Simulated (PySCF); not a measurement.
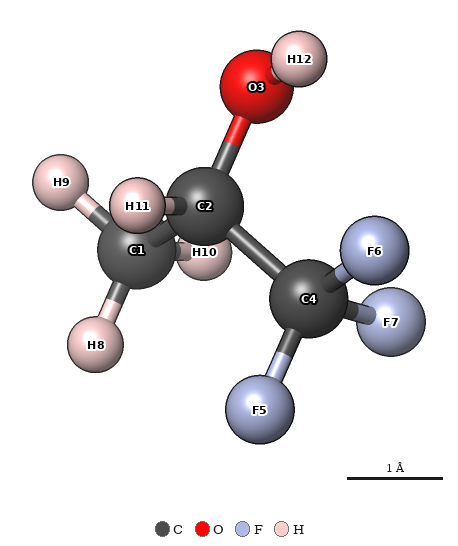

The structure (ball-and-stick view, seen at a tilt; atoms are numbered from 1 in the order of the input).

## Two runs on C₃H₅F₃O

System: C₃H₅F₃O (CF3CH(OH)CH3).
Method of run 1: GIAO PBE0/STO-3G NMR shielding, non-relativistic, gas phase (PySCF 2.14.0).

The geometry comes from this level: PBE0-D3(BJ)/def2-SVP. Text and figures count atoms from 1; the logs count them from 0 in places.

**Input, run 1**
```
{"job": {"kind": "nmr", "xc": "PBE0", "basis": "STO-3G", "pop": true}, "charge": 0, "multiplicity": 1}
C      1.347641    -0.004565    -0.400064
C     -0.120200     0.341936    -0.311146
O     -0.251810     1.578348     0.323573
C     -0.904491    -0.716874     0.454252
F     -0.939609    -1.870542    -0.217465
F     -2.173357    -0.307108     0.624686
F     -0.400091    -0.959811     1.661270
H      1.493537    -0.981066    -0.881397
H      1.867167     0.764555    -0.986733
H      1.784161    -0.029388     0.608235
H     -0.565542     0.347490    -1.326966
H     -1.189154     1.798918     0.367078
```

The first line tells a small driver script what to run in PySCF; the rest is the geometry in Å.

Hardware: 1 CPU thread, shared host.

**Output (run 1)**
```
coarse grid: 10704 points
cycle   1  E = -484.6438700813  dE =  1.272e+00  |g| = 8.457e-01  |ddm| = 4.322e+00
cycle   2  E = -484.6417577922  dE =  2.112e-03  |g| = 9.191e-01  |ddm| = 2.215e+00
cycle   3  E = -484.8721992856  dE = -2.304e-01  |g| = 4.257e-02  |ddm| = 1.168e+00
cycle   4  E = -484.8726725745  dE = -4.733e-04  |g| = 2.002e-02  |ddm| = 8.530e-02
cycle   5  E = -484.8727957017  dE = -1.231e-04  |g| = 1.746e-03  |ddm| = 2.919e-02
cycle   6  E = -484.8727966344  dE = -9.327e-07  |g| = 6.252e-04  |ddm| = 3.342e-03
final grid: 106504 points
cycle   7  E = -484.8170747187  dE = -7.467e-06  |g| = 4.291e-03  |ddm| = 1.399e-02
cycle   8  E = -484.8170752690  dE = -5.504e-07  |g| = 4.082e-03  |ddm| = 1.053e-02
cycle   9  E = -484.8170801187  dE = -4.850e-06  |g| = 1.540e-04  |ddm| = 5.201e-03
cycle  10  E = -484.8170801257  dE = -7.007e-09  |g| = 2.400e-05  |ddm| = 2.267e-04
cycle  11  E = -484.8170801259  dE = -2.129e-10  |g| = 2.672e-06  |ddm| = 4.451e-05
converged SCF energy = -484.8170801259

GIAO shielding tensors (ppm)
atom      isotropic    diamagn.    paramagn.     s11        s22        s33       span
  0 C      216.704     244.452     -27.748    209.434    211.609    229.069     19.635
  1 C      182.371     247.131     -64.760    167.704    171.394    208.015     40.312
  2 O      349.188     374.875     -25.687    311.242    337.047    399.276     88.033
  3 C      139.008     255.549    -116.542    117.128    147.470    152.425     35.297
  4 F      400.697     454.629     -53.933    362.350    407.043    432.697     70.347
  5 F      406.365     454.582     -48.218    369.344    407.978    441.772     72.428
  6 F      405.195     454.480     -49.286    360.214    412.179    443.191     82.977
  7 H       31.780      30.009       1.771     26.110     29.869     39.360     13.250
  8 H       31.339      29.250       2.088     25.781     28.188     40.047     14.267
  9 H       31.443      29.934       1.508     26.222     29.385     38.721     12.499
 10 H       30.891      31.374      -0.483     26.886     28.533     37.254     10.368
 11 H       34.235      30.445       3.790     24.614     32.563     45.528     20.914
```

Run 2 used a changed input.

**The two runs side by side**

```csv
quantity,run 1,run 2
outcome,converged,converged
total energy (hartree),−484.817080,−491.756708
HOMO (eV),−4.25,−8.72
LUMO (eV),8.07,0.15
dipole moment (D),0.96,1.64
shielding of C1 (ppm),216.7,172.0
shielding of C2 (ppm),182.4,117.4
shielding of O3 (ppm),349.2,290.4
shielding of C4 (ppm),139.0,56.8
shielding of F5 (ppm),400.7,267.8
shielding of F6 (ppm),406.4,268.3
shielding of F7 (ppm),405.2,279.8
SCF iterations,11,13
basis functions,40,219
wall time (shared host),3.2 s,30 s
```

Which change of the input explains these differences?

The change (lines with − go, lines with + come):
```diff
-"basis": "STO-3G"
+"basis": "6-311+G(2d,p)"
```

The total energy of run 2 is 4354.7 kcal/mol lower, which measures the change of settings and not a stability. The HOMO goes from −4.25 to −8.72 eV. The LUMO goes from 8.07 to 0.15 eV. The dipole moment goes from 0.96 to 1.64 D. Of all shieldings, the largest change is that of F6, by −138.1 ppm. Diffuse functions give room to the loosely bound empty orbitals, which lowers the LUMO. The SCF takes 13 iterations against 11. The basis functions go from 40 to 219.

**Output (run 2)**
```
coarse grid: 10704 points
cycle   1  E = -491.5550509443  dE =  1.088e+00  |g| = 1.044e+00  |ddm| = 2.823e+00
cycle   2  E = -491.3260563085  dE =  2.290e-01  |g| = 1.607e+00  |ddm| = 1.794e+00
cycle   3  E = -491.7366654744  dE = -4.106e-01  |g| = 8.011e-02  |ddm| = 1.133e+00
cycle   4  E = -491.7374284648  dE = -7.630e-04  |g| = 5.410e-02  |ddm| = 8.611e-02
cycle   5  E = -491.7379798613  dE = -5.514e-04  |g| = 8.952e-03  |ddm| = 3.491e-02
cycle   6  E = -491.7379902967  dE = -1.044e-05  |g| = 3.479e-03  |ddm| = 8.072e-03
cycle   7  E = -491.7379925039  dE = -2.207e-06  |g| = 3.832e-04  |ddm| = 2.641e-03
final grid: 106504 points
cycle   8  E = -491.7566940898  dE = -7.130e-05  |g| = 8.420e-03  |ddm| = 5.507e-02
cycle   9  E = -491.7566827205  dE =  1.137e-05  |g| = 1.157e-02  |ddm| = 1.172e-02
cycle  10  E = -491.7567074697  dE = -2.475e-05  |g| = 9.780e-04  |ddm| = 7.146e-03
cycle  11  E = -491.7567076177  dE = -1.480e-07  |g| = 3.615e-04  |ddm| = 9.570e-04
cycle  12  E = -491.7567076447  dE = -2.705e-08  |g| = 6.736e-05  |ddm| = 3.253e-04
cycle  13  E = -491.7567076453  dE = -6.003e-10  |g| = 2.643e-05  |ddm| = 5.620e-05
converged SCF energy = -491.7567076453

GIAO shielding tensors (ppm)
atom      isotropic    diamagn.    paramagn.     s11        s22        s33       span
  0 C      171.956     246.973     -75.016    158.636    168.277    188.956     30.321
  1 C      117.448     239.520    -122.071    101.805    108.302    142.238     40.432
  2 O      290.383     378.746     -88.362    255.132    271.845    344.174     89.042
  3 C       56.767     248.979    -192.212     51.420     58.720     60.162      8.742
  4 F      267.807     465.774    -197.966    184.352    275.179    343.890    159.537
  5 F      268.303     466.617    -198.314    177.320    275.651    351.938    174.618
  6 F      279.802     465.302    -185.501    197.239    295.194    346.972    149.733
  7 H       30.371      29.688       0.683     25.827     28.984     36.301     10.474
  8 H       30.191      29.061       1.131     26.233     27.787     36.554     10.321
  9 H       30.216      29.465       0.752     26.442     29.241     34.966      8.524
 10 H       27.504      29.013      -1.509     24.894     26.512     31.106      6.212
 11 H       30.577      29.432       1.145     20.987     28.238     42.506     21.519
```
